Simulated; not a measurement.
# Sr on Ir(111): change of the work function, part 2 of 6

Aim: the work function of Ir(111) at several coverages of Sr (fcc site), and the dipole that each adsorbate carries.

Plane-wave DFT, PBE, built-in PAW (the session's first sound run).

So far, work function, upper face (eV): step 2 (the clean slab) 5.50.

## Step 3: The covered slab, k-mesh 5×5×1, coverage 0.111 ML

System of this step: Sr/Ir(111). The cell holds 37 atoms: 36 Ir and 1 Sr. Cell: a = 8.146 Å, b = 8.146 Å, c = 27.797 Å, α = 90.0°, β = 90.0°, γ = 60.0°. Vacuum lies along c.

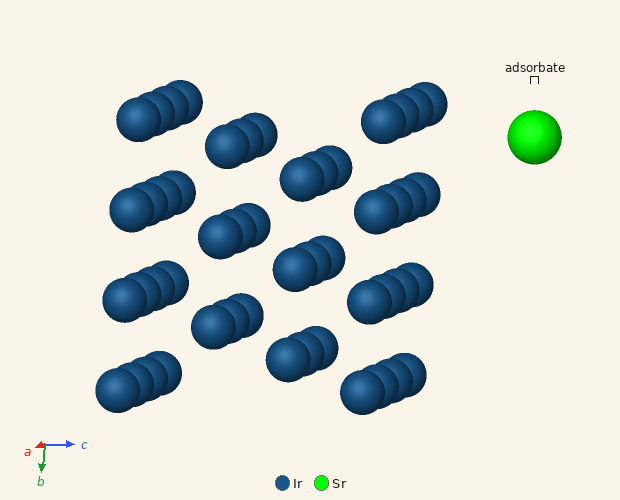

The cell of this step (iridium blue, strontium green). Some periodic images of atoms are drawn too.

The clean slab as it ended is repeated in the plane and the adsorbate is set on one face; the cell's size fixes the coverage, and the k-mesh shrinks with it to keep the sampling density about even. Adsorbate and upper layers relax, since the dipole depends on the height.

input.yaml reads:

```yaml
crystal:
  lattice:
    - [8.1458701194, 0.0, 0.0]
    - [4.0729350597, 7.0545304593, 0.0]
    - [0.0, 0.0, 27.7973937959]
  atoms:
    - { symbol: Ir, position: [0.0, 0.0, 0.3237713602] }
    - { symbol: Ir, position: [0.1111111111, 0.1111111111, 0.4035279392] }
    - { symbol: Ir, position: [0.2222222222, 0.2222222222, 0.4831960431] }
    - { symbol: Ir, position: [0.0, 0.0, 0.5625285188] }
    - { symbol: Ir, position: [0.0, 0.3333333333, 0.3237713602] }
    - { symbol: Ir, position: [0.1111111111, 0.4444444444, 0.4035279392] }
    - { symbol: Ir, position: [0.2222222222, 0.5555555556, 0.4831960431] }
    - { symbol: Ir, position: [0.0, 0.3333333333, 0.5625285188] }
    - { symbol: Ir, position: [0.0, 0.6666666667, 0.3237713602] }
    - { symbol: Ir, position: [0.1111111111, 0.7777777778, 0.4035279392] }
    - { symbol: Ir, position: [0.2222222222, 0.8888888889, 0.4831960431] }
    - { symbol: Ir, position: [0.0, 0.6666666667, 0.5625285188] }
    - { symbol: Ir, position: [0.3333333333, 0.0, 0.3237713602] }
    - { symbol: Ir, position: [0.4444444444, 0.1111111111, 0.4035279392] }
    - { symbol: Ir, position: [0.5555555556, 0.2222222222, 0.4831960431] }
    - { symbol: Ir, position: [0.3333333333, 0.0, 0.5625285188] }
    - { symbol: Ir, position: [0.3333333333, 0.3333333333, 0.3237713602] }
    - { symbol: Ir, position: [0.4444444444, 0.4444444444, 0.4035279392] }
    - { symbol: Ir, position: [0.5555555556, 0.5555555556, 0.4831960431] }
    - { symbol: Ir, position: [0.3333333333, 0.3333333333, 0.5625285188] }
    - { symbol: Ir, position: [0.3333333333, 0.6666666667, 0.3237713602] }
    - { symbol: Ir, position: [0.4444444444, 0.7777777778, 0.4035279392] }
    - { symbol: Ir, position: [0.5555555556, 0.8888888889, 0.4831960431] }
    - { symbol: Ir, position: [0.3333333333, 0.6666666667, 0.5625285188] }
    - { symbol: Ir, position: [0.6666666667, 0.0, 0.3237713602] }
    - { symbol: Ir, position: [0.7777777778, 0.1111111111, 0.4035279392] }
    - { symbol: Ir, position: [0.8888888889, 0.2222222222, 0.4831960431] }
    - { symbol: Ir, position: [0.6666666667, 0.0, 0.5625285188] }
    - { symbol: Ir, position: [0.6666666667, 0.3333333333, 0.3237713602] }
    - { symbol: Ir, position: [0.7777777778, 0.4444444444, 0.4035279392] }
    - { symbol: Ir, position: [0.8888888889, 0.5555555556, 0.4831960431] }
    - { symbol: Ir, position: [0.6666666667, 0.3333333333, 0.5625285188] }
    - { symbol: Ir, position: [0.6666666667, 0.6666666667, 0.3237713602] }
    - { symbol: Ir, position: [0.7777777778, 0.7777777778, 0.4035279392] }
    - { symbol: Ir, position: [0.8888888889, 0.8888888889, 0.4831960431] }
    - { symbol: Ir, position: [0.6666666667, 0.6666666667, 0.5625285188] }
    - { symbol: Sr, position: [0.1111111111, 0.1111111111, 0.6762286398] }
kpoints:
  mp_grid: { grid: [5, 5, 1] }
hamiltonian:
  xc: pbe
scf:
  occupations: { method: fermi_dirac, width: 0.1 }
  convergence: { dr2_threshold: 1.0e-08 }
efield:
  axis: 3
  dipole_correction: true
  ramp_position: 0.97
  ramp_width: 0.06
relax:
  f_tol: 0.02
  max_steps: 60
  constraints:
    - { sites: [0, 1, 4, 5, 8, 9, 12, 13, 16, 17, 20, 21, 24, 25, 28, 29, 32, 33] }
output:
  bader: true
  write_potential: true
  write_density: true
  volumetric_format: npy
```

On the command line:

```console
$ dft run input.yaml --threads 4 --pin off --max-ram 12288MiB --backend cpu --events-out ev --progress --plain --runs-dir out
```

Numbers of over 12 decimals in the logs are rounded to 6 here.

The log of the run:

```text
[...]
Crystal: 37 atoms, lattice volume = 1597.385 Å³
Basis set: ecut = 420 eV, 31215 PW (Γ), exchange–correlation on 120×120×384 points (8 copies of the dense FFT grid, shifted against one another)
Bands: 374, of which v1, the nominal top of the filled ones, is band 311 counted from 1 (310 counted from 0)
Symmetry: 6 space group operations
[...]
k-points: 5 of 25 (time reversal used)
[...]
SCF iter   1: F=—  HF=-433201.386995 eV  |F-HF|=—  |Δ(HF+E_count)|=         —  Δρ=8.26e-3  dr2=1.46e1  ethr=1.77e-3  p=1.078 e·Å  D=1.22e-1 V/Å  ΔV_dip=-3.39 eV  dr2_dipole=4.53e-1  V_vac-E_F(+/−)=1.74/5.13 eV  ⟨swp⟩=13.6  Hψ=8736  notcnv=0  defer=48
[...]
SCF iter  13: F=-433201.102628 eV  HF=-433201.102628 eV  |F-HF|=2.50e-9  |Δ(HF+E_count)|=   5.47e-9  Δρ=2.84e-7  dr2=6.21e-9  ethr=1.61e-12  p=1.000 e·Å  D=1.13e-1 V/Å  ΔV_dip=-3.15 eV  dr2_dipole=9.46e-10  V_vac-E_F(+/−)=2.36/5.50 eV  ⟨swp⟩=11.8  Hψ=14292  notcnv=0
SCF 1 converged in 13 iterations: F = -433201.102628 eV  dr2 = 6.21e-9
[...]
relax step   1: F+E_penalty+E_count = -433201.10262839 eV  Δ(F+E_penalty+E_count) = +0.000e0 eV  max|allowed force component| = 1.994e0 eV/Å  Δτ_max = 0.0000 Å  (13 SCF iters, accepted)
[...]
SCF iter   1: F=—  HF=-433201.577099 eV  |F-HF|=—  |Δ(HF+E_count)|=         —  Δρ=2.74e-3  dr2=8.82e-1  ethr=1.04e-4  p=1.000 e·Å  D=1.13e-1 V/Å  ΔV_dip=-3.15 eV  dr2_dipole=1.19e-1  V_vac-E_F(+/−)=2.37/5.51 eV  ⟨swp⟩=2.2  Hψ=5969  notcnv=0  defer=38
[...]
eigensolver tolerance schedule calibrated: the retry pair's looser diagonalisation under-reported the residual by θ = 0.27 (0.18/decade); ethr = c·dr2/N_el runs at the constant in force after the calibration composes with the one it found (an armed cap, an earlier calibration), c = 3.0e-2
[...]
SCF iter   2: F=—  HF=-433201.540859 eV  |F-HF|=—  |Δ(HF+E_count)|=   3.62e-2  Δρ=1.12e-3  dr2=5.02e-2  ethr=4.25e-5  p=1.068 e·Å  D=1.21e-1 V/Å  ΔV_dip=-3.36 eV  dr2_dipole=4.52e-3  V_vac-E_F(+/−)=2.14/5.50 eV  ⟨swp⟩=3.0  Hψ=3790  notcnv=0  defer=38
[...]
SCF iter  11: F=-433201.537756 eV  HF=-433201.537756 eV  |F-HF|=1.63e-9  |Δ(HF+E_count)|=   2.84e-8  Δρ=3.73e-7  dr2=7.81e-9  ethr=1.00e-12  p=1.087 e·Å  D=1.23e-1 V/Å  ΔV_dip=-3.42 eV  dr2_dipole=4.21e-10  V_vac-E_F(+/−)=2.08/5.50 eV  ⟨swp⟩=12.0  Hψ=14513  notcnv=0
SCF 2 converged in 11 iterations: F = -433201.537756 eV  dr2 = 7.81e-9
[...]
relax step   2: F+E_penalty+E_count = -433201.53775634 eV  Δ(F+E_penalty+E_count) = -4.351e-1 eV  max|allowed force component| = 1.910e0 eV/Å  Δτ_max = 0.1949 Å  (11 SCF iters, accepted)
SCF iter   1: F=—  HF=-433201.900437 eV  |F-HF|=—  |Δ(HF+E_count)|=         —  Δρ=2.86e-3  dr2=8.09e-1  ethr=1.30e-3  p=1.087 e·Å  D=1.23e-1 V/Å  ΔV_dip=-3.42 eV  dr2_dipole=1.25e-1  V_vac-E_F(+/−)=2.10/5.52 eV  ⟨swp⟩=8.2  Hψ=3850  notcnv=0  defer=27
[...]
SCF iter  12: F=-433201.887109 eV  HF=-433201.887109 eV  |F-HF|=4.66e-10  |Δ(HF+E_count)|=   1.13e-8  Δρ=2.26e-7  dr2=2.44e-9  ethr=1.61e-12  p=1.152 e·Å  D=1.31e-1 V/Å  ΔV_dip=-3.63 eV  dr2_dipole=1.55e-11  V_vac-E_F(+/−)=1.88/5.51 eV  ⟨swp⟩=11.2  Hψ=13504  notcnv=0
SCF 3 converged in 12 iterations: F = -433201.887109 eV  dr2 = 2.44e-9
[...]
relax step   3: F+E_penalty+E_count = -433201.88710902 eV  Δ(F+E_penalty+E_count) = -3.494e-1 eV  max|allowed force component| = 1.387e0 eV/Å  Δτ_max = 0.1933 Å  (12 SCF iters, accepted)
[...]
relax step   4: F+E_penalty+E_count = -433202.06267437 eV  Δ(F+E_penalty+E_count) = -1.756e-1 eV  max|allowed force component| = 2.651e-1 eV/Å  Δτ_max = 0.1949 Å  (10 SCF iters, accepted)
[...]
relax step   5: F+E_penalty+E_count = -433202.08387285 eV  Δ(F+E_penalty+E_count) = -2.120e-2 eV  max|allowed force component| = 6.348e-2 eV/Å  Δτ_max = 0.0673 Å  (9 SCF iters, accepted)
[...]
relax step   6: F+E_penalty+E_count = -433202.08482044 eV  Δ(F+E_penalty+E_count) = -9.476e-4 eV  max|allowed force component| = 2.035e-2 eV/Å  Δτ_max = 0.0064 Å  (7 SCF iters, accepted)
SCF iter   1: F=—  HF=-433202.081586 eV  |F-HF|=—  |Δ(HF+E_count)|=         —  Δρ=5.93e-5  dr2=1.64e-4  ethr=4.12e-7  p=1.102 e·Å  D=1.25e-1 V/Å  ΔV_dip=-3.47 eV  dr2_dipole=4.36e-5  V_vac-E_F(+/−)=2.03/5.50 eV  ⟨swp⟩=4.0  Hψ=2896  notcnv=0  defer=61
[...]
SCF iter   6: F=-433202.084883 eV  HF=-433202.084883 eV  |F-HF|=1.19e-8  |Δ(HF+E_count)|=   4.48e-8  Δρ=2.82e-7  dr2=2.09e-9  ethr=1.61e-12  p=1.101 e·Å  D=1.25e-1 V/Å  ΔV_dip=-3.47 eV  dr2_dipole=2.04e-11  V_vac-E_F(+/−)=2.03/5.50 eV  ⟨swp⟩=11.8  Hψ=14309  notcnv=0
SCF 7 converged in 6 iterations: F = -433202.084883 eV  dr2 = 2.09e-9
relax step   7: F+E_penalty+E_count = -433202.08488253 eV  Δ(F+E_penalty+E_count) = -6.209e-5 eV  max|allowed force component| = 3.303e-3 eV/Å  Δτ_max = 0.0017 Å  (6 SCF iters, accepted)
NSCF: frozen V_eff on 5 k-points
[...]
WARN: The output density's exchange-correlation potential varies sharply where the density is thin. Do not read a vacuum level from v_tot or v_xc, or from such a field of the output density. On a cell that repeats whose density bears no net charge and no dipole along the vacuum's axis use v_es (v_loc + v_h of the components); under efield.dipole_correction with no amplitude use v_es + v_field, which holds any externa [...]
SCF converged after 6 iterations
Free energy (F): -433202.084883 eV
[...]
Internal energy: -433200.754284 eV  (E = F + TS)
E sigma→0 (E₀):  -433201.419583 eV
Entropy (-TS):   -1.330599 eV (-35.962 meV/atom)
Fermi energy:    5.923966 eV
Dipole field:    D = 0.124774 V/Å  (p = 1.101466 e·Å, saw-weighted, corrected)
Work function:   Φ+ = 2.0339 eV   Φ− = 5.5022 eV
[...]
--- Forces (eV/Å), atoms counted from 1 ---
  atom   1  Ir     0.01028742     0.00593944     0.14164594
  atom   2  Ir    -0.00000000     0.00000000    -0.04131589
  atom   3  Ir    -0.00085277    -0.00049234     0.00085388
  atom   4  Ir    -0.00286026    -0.00165137    -0.00035125
  atom   5  Ir     0.00000000    -0.01187888     0.14164594
  atom   6  Ir     0.03469921    -0.01579995    -0.15278974
  atom   7  Ir    -0.00045779     0.00026431    -0.00061317
  atom   8  Ir    -0.00000000     0.00330275    -0.00035125
  atom   9  Ir    -0.03705884     0.02139593     0.19291070
  atom  10  Ir     0.03103276    -0.02215042    -0.15278974
  atom  11  Ir     0.00000000     0.00098469     0.00085388
  atom  12  Ir    -0.00079484     0.00045890    -0.00018282
  atom  13  Ir    -0.01028742     0.00593944     0.14164594
  atom  14  Ir     0.00366644     0.03795037    -0.15278974
  atom  15  Ir     0.00000000    -0.00052861    -0.00061317
  atom  16  Ir     0.00286026    -0.00165137    -0.00035125
  atom  17  Ir    -0.00093337    -0.00053888     0.12314219
  atom  18  Ir     0.00000000     0.00000000    -0.08387196
  atom  19  Ir     0.00045779     0.00026431    -0.00061317
  atom  20  Ir     0.00057421     0.00033152    -0.00108888
  atom  21  Ir    -0.00000000     0.00107777     0.12314219
  atom  22  Ir    -0.03103276    -0.02215042    -0.15278974
  atom  23  Ir    -0.00194190     0.00112116     0.00118539
  atom  24  Ir     0.00000000    -0.00066304    -0.00108888
  atom  25  Ir     0.00000000    -0.04279186     0.19291070
  atom  26  Ir    -0.00366644     0.03795037    -0.15278974
  atom  27  Ir     0.00085277    -0.00049234     0.00085388
  atom  28  Ir    -0.00000000    -0.00091780    -0.00018282
  atom  29  Ir     0.00093337    -0.00053888     0.12314219
  atom  30  Ir    -0.03469921    -0.01579995    -0.15278974
  atom  31  Ir    -0.00000000    -0.00224231     0.00118539
  atom  32  Ir    -0.00057421     0.00033152    -0.00108888
  atom  33  Ir     0.03705884     0.02139593     0.19291070
  atom  34  Ir     0.00000000     0.00000000    -0.33162821
  atom  35  Ir     0.00194190     0.00112116     0.00118539
  atom  36  Ir     0.00079484     0.00045890    -0.00018282
  atom  37  Sr     0.00000000    -0.00000000     0.00104386
  max |Σ_I F_I| component: 4.71e-6 eV/Å
--- Band table (eV; the first three rows and the last of 5) ---
  k-point 0: bands = [... 307 lower, 5.6680, 5.6781, 5.6781, 5.8286, 5.8977, 5.9019, 5.9019, 5.9329, ... 59 higher]
  k-point 1: bands = [... 307 lower, 5.5963, 5.8463, 5.8546, 5.9620, 5.9819, 5.9935, 6.0092, 6.0299, ... 59 higher]
  k-point 2: bands = [... 307 lower, 5.6615, 5.6701, 5.8401, 5.9735, 6.0197, 6.0280, 6.0287, 6.0348, ... 59 higher]
  k-point 4: bands = [... 307 lower, 5.7500, 5.8715, 5.9028, 5.9564, 5.9758, 6.0366, 6.0434, 6.2111, ... 59 higher]
--- Relaxed structure (7 steps of the walk, 7 accepted, 0 SCFs on fresh bases) ---
  F+E_penalty+E_count = -433202.08488253 eV   max|allowed force component| = 3.303e-3 eV/Å
  atoms:
    - { symbol: Ir, position: [1.1111113280699725e-11, 1.1111113280699718e-11, 0.323771] }
    - { symbol: Ir, position: [0.111111, 0.111111, 0.4035279392] }
    - { symbol: Ir, position: [0.221874, 0.221874, 0.483494] }
    - { symbol: Ir, position: [-0.00200212, -0.00200212, 0.563147] }
    - { symbol: Ir, position: [1.1111112030448567e-11, 0.333333, 0.323771] }
    - { symbol: Ir, position: [0.111111, 0.444444, 0.4035279392] }
    - { symbol: Ir, position: [0.222381, 0.555476, 0.483612] }
    - { symbol: Ir, position: [-0.00200212, 0.337338, 0.563147] }
    - { symbol: Ir, position: [-2.2222168549745902e-11, 0.666667, 0.323771] }
    - { symbol: Ir, position: [0.111111, 0.777778, 0.4035279392] }
    - { symbol: Ir, position: [0.221874, 0.889586, 0.483494] }
    - { symbol: Ir, position: [-0.000266738, 0.666800, 0.562776] }
    - { symbol: Ir, position: [0.333333, 1.1111113280699718e-11, 0.323771] }
    - { symbol: Ir, position: [0.444444, 0.111111, 0.4035279392] }
    - { symbol: Ir, position: [0.555476, 0.222381, 0.483612] }
    - { symbol: Ir, position: [0.337338, -0.00200212, 0.563147] }
    - { symbol: Ir, position: [0.333333, 0.333333, 0.323771] }
    - { symbol: Ir, position: [0.444444, 0.444444, 0.4035279392] }
    - { symbol: Ir, position: [0.555476, 0.555476, 0.483612] }
    - { symbol: Ir, position: [0.333468, 0.333468, 0.563292] }
    - { symbol: Ir, position: [0.333333, 0.666667, 0.323771] }
    - { symbol: Ir, position: [0.444444, 0.777778, 0.4035279392] }
    - { symbol: Ir, position: [0.556515, 0.888409, 0.482883] }
    - { symbol: Ir, position: [0.333468, 0.666397, 0.563292] }
    - { symbol: Ir, position: [0.666667, -2.2222204306928896e-11, 0.323771] }
    - { symbol: Ir, position: [0.777778, 0.111111, 0.4035279392] }
    - { symbol: Ir, position: [0.889586, 0.221874, 0.483494] }
    - { symbol: Ir, position: [0.666800, -0.000266738, 0.562776] }
    - { symbol: Ir, position: [0.666667, 0.333333, 0.323771] }
    - { symbol: Ir, position: [0.777778, 0.444444, 0.4035279392] }
    - { symbol: Ir, position: [0.888409, 0.556515, 0.482883] }
    - { symbol: Ir, position: [0.666397, 0.333468, 0.563292] }
    - { symbol: Ir, position: [0.666667, 0.666667, 0.323771] }
    - { symbol: Ir, position: [0.777778, 0.777778, 0.4035279392] }
    - { symbol: Ir, position: [0.888409, 0.888409, 0.482883] }
    - { symbol: Ir, position: [0.666800, 0.666800, 0.562776] }
    - { symbol: Sr, position: [0.111111, 0.111111, 0.652700] }
--- Bader charges: 37 sites ---
  site symbol  charge [e]  shift [e]
     0     Ir     -0.0625     0.0000
     1     Ir      0.0624     0.0000
     2     Ir      0.0468     0.0000
     3     Ir     -0.3319     0.0000
     4     Ir     -0.0625     0.0000
     5     Ir      0.0620     0.0000
     6     Ir      0.0584     0.0000
     7     Ir     -0.3319     0.0000
     8     Ir     -0.0610     0.0000
     9     Ir      0.0620     0.0000
    10     Ir      0.0468     0.0000
    11     Ir     -0.1115     0.0000
    12     Ir     -0.0625     0.0000
    13     Ir      0.0621     0.0000
    14     Ir      0.0584     0.0000
    15     Ir     -0.3319     0.0000
    16     Ir     -0.0642     0.0000
    17     Ir      0.0609     0.0000
    18     Ir      0.0584     0.0000
    19     Ir     -0.1439     0.0000
    20     Ir     -0.0642     0.0000
    21     Ir      0.0621     0.0000
    22     Ir      0.0550     0.0000
    23     Ir     -0.1438     0.0000
    24     Ir     -0.0610     0.0000
    25     Ir      0.0620     0.0000
    26     Ir      0.0468     0.0000
    27     Ir     -0.1115     0.0000
    28     Ir     -0.0643     0.0000
    29     Ir      0.0620     0.0000
    30     Ir      0.0551     0.0000
    31     Ir     -0.1438     0.0000
    32     Ir     -0.0610     0.0000
    33     Ir      0.0748     0.0000
    34     Ir      0.0551     0.0000
    35     Ir     -0.1114     0.0000
    36     Sr      1.2735     0.0000
  estimated error of the sums over rays = 5.3e-4 e
```

Elapsed: 21 min, on 4 threads of Arm Neoverse V1, shared host; peak memory 8.4 GiB.

The steps of the relaxation:

| step | energy less that of the first step (eV) | largest force component (eV/Å) |
| --- | --- | --- |
| 1 | 0.0000 | 1.9939 |
| 2 | -0.4351 | 1.9096 |
| 3 | -0.7845 | 1.3866 |
| 4 | -0.9600 | 0.2651 |
| 5 | -0.9812 | 0.0635 |
| 6 | -0.9822 | 0.0204 |
| 7 | -0.9823 | 0.0033 |

Forces are held to the 6 operations that the run works with; a distortion that breaks them can't arise in this run.

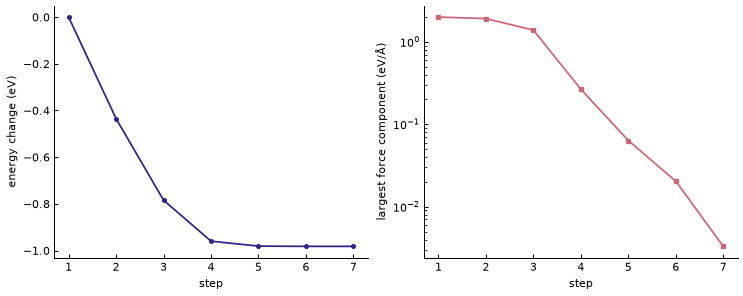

Energy and largest force along the relaxation.

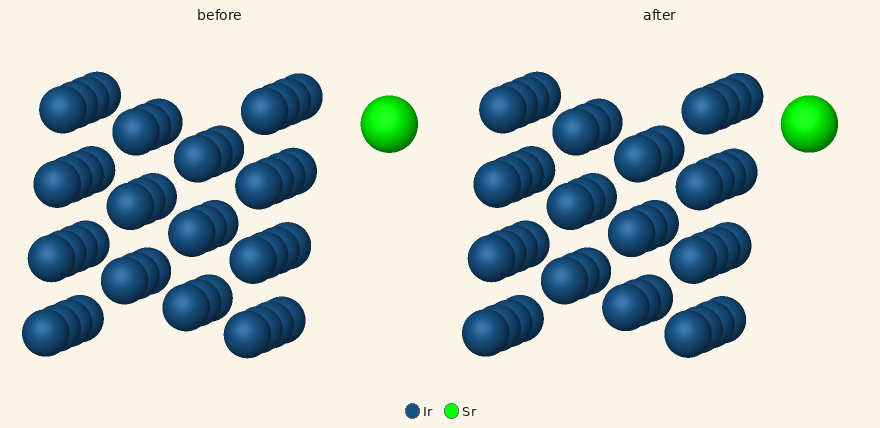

Before and after, at one scale.

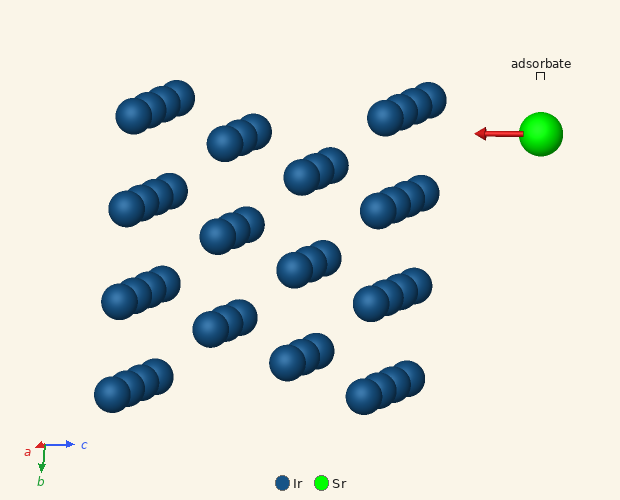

Displacements in the relaxation, exaggerated; the longest in the cell stands for 0.65 Å. Some periodic images of atoms are drawn too.

The atoms that moved most (Å):

| atom | dx | dy | dz | length |
| --- | --- | --- | --- | --- |
| Sr37 | 0.000 | 0.000 | -0.654 | 0.654 |
| Ir8 | 0.000 | 0.028 | 0.017 | 0.033 |
| Ir4 | -0.024 | -0.014 | 0.017 | 0.033 |
| Ir16 | 0.024 | -0.014 | 0.017 | 0.033 |
| Ir32 | -0.002 | 0.001 | 0.021 | 0.021 |
| Ir24 | 0.000 | -0.002 | 0.021 | 0.021 |
| Ir20 | 0.002 | 0.001 | 0.021 | 0.021 |
| Ir15 | 0.000 | 0.001 | 0.012 | 0.012 |

Final coordinates:

```xyz
37
Lattice="8.1459 0.0000 0.0000 4.0729 7.0545 0.0000 0.0000 0.0000 27.7974" Properties=species:S:1:pos:R:3
Ir    0.0000    0.0000    9.0000
Ir    1.3576    0.7838   11.2170
Ir    2.7110    1.5652   13.4399
Ir   -0.0245   -0.0141   15.6540
Ir    1.3576    2.3515    9.0000
Ir    2.7153    3.1353   11.2170
Ir    4.0739    3.9186   13.4431
Ir    1.3576    2.3798   15.6540
Ir    2.7153    4.7030    9.0000
Ir    4.0729    5.4869   11.2170
Ir    5.4306    6.2756   13.4399
Ir    2.7137    4.7040   15.6437
Ir    2.7153    0.0000    9.0000
Ir    4.0729    0.7838   11.2170
Ir    5.4306    1.5688   13.4431
Ir    2.7398   -0.0141   15.6540
Ir    4.0729    2.3515    9.0000
Ir    5.4306    3.1353   11.2170
Ir    6.7873    3.9186   13.4431
Ir    4.0746    2.3525   15.6581
Ir    5.4306    4.7030    9.0000
Ir    6.7882    5.4869   11.2170
Ir    8.1517    6.2673   13.4229
Ir    5.4306    4.7011   15.6581
Ir    5.4306    0.0000    9.0000
Ir    6.7882    0.7838   11.2170
Ir    8.1501    1.5652   13.4399
Ir    5.4306   -0.0019   15.6437
Ir    6.7882    2.3515    9.0000
Ir    8.1459    3.1353   11.2170
Ir    9.5035    3.9260   13.4229
Ir    6.7866    2.3525   15.6581
Ir    8.1459    4.7030    9.0000
Ir    9.5035    5.4869   11.2170
Ir   10.8553    6.2673   13.4229
Ir    8.1475    4.7040   15.6437
Sr    1.3576    0.7838   18.1433
```

This step gave:

| Property | Result |
| --- | --- |
| energy at zero smearing | -433201.4196 eV |
| work function, upper face | 2.034 eV |
| work function, lower face | 5.502 eV |
| dipole along the normal | 1.101 e·Å |
| step between the vacuum levels | -3.468 eV |

Running mean over 2.217 Å of the planar mean; the ramp of the sawtooth is left out. Table of electron's electrostatic potential energy less the Fermi level by z:

| z (Å) | electron's electrostatic potential energy less the Fermi level (eV) |
| --- | --- |
| 4 | 5.50 |
| 6 | 5.42 |
| 8 | -5.49 |
| 10 | -13.3 |
| 12 | -13.6 |
| 14 | -13.5 |
| 16 | -11.9 |
| 18 | 0.860 |
| 20 | 1.86 |
| 22 | 2.03 |
| 24 | 2.03 |

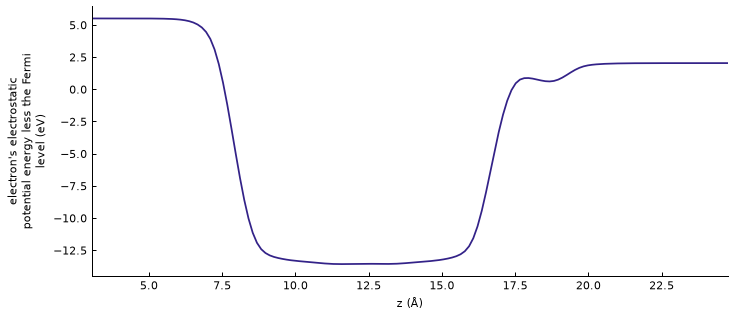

Electron's electrostatic potential energy less the Fermi level, plotted against z.

The relaxation took 7 steps and lowered the energy by 0.98 eV; the largest force on the free atoms ends at 0.0033 eV/Å.

The covered face has 2.03 eV, -3.46 eV against the clean one; the bare back face has moved by +0.00 eV, a measure of how thin the slab is.

[end of part 2 of 6]

[Logs are printed without paths, hosts, clocks, repeated set-up lines and the standing remarks that a program may print on its own settings, such as how far it seeks lower states.]

[Hosts, paths, dates, database ids (printed as entryN), source tags and the programs' standing remarks are cut or masked in the printed files.]

[Maps of the electrostatic potential energy from the program leave out the sawtooth potential of an applied field or a dipole correction, so their vacuum need not be flat; planar profiles and work functions include it.]
